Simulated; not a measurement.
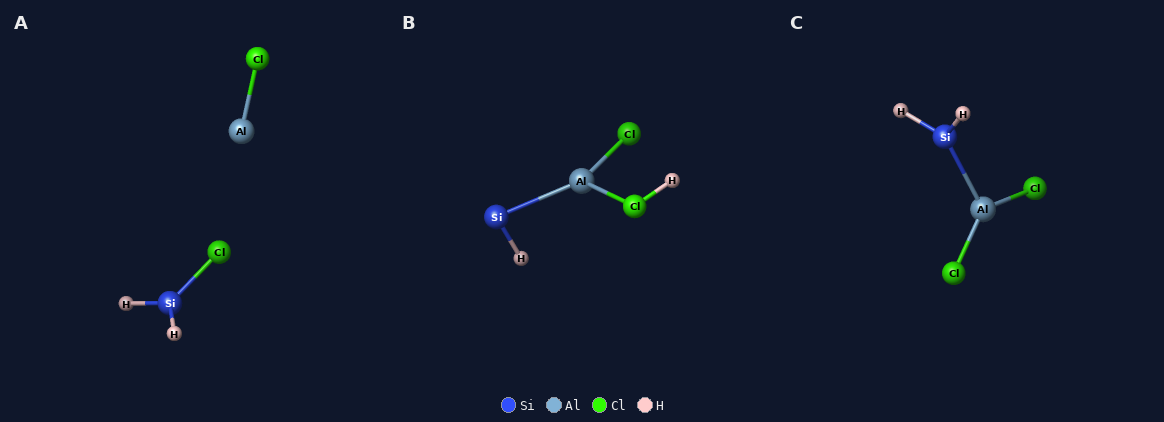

3 stationary structures of one formula. The species has charge +1 and is a spin singlet. Geometries: PBE0-D4/def2-TZVP. Electronic energies: ωB97M-V/def2-TZVPP, without zero-point energy. No frequency run is at hand to confirm each as a minimum.

### Rank them by energy, lowest first.

C is lowest (C2v); A lies 1.486 eV above it, B lies 1.601 eV above it (C1).

Timing: 3 timed runs behind this (wB97M-V/def2-TZVPP; inputs of 6 atoms) took 12 to 14 s of wall time each, on 2 threads of Arm Neoverse V1. The hosts were shared, and the program was a development build.
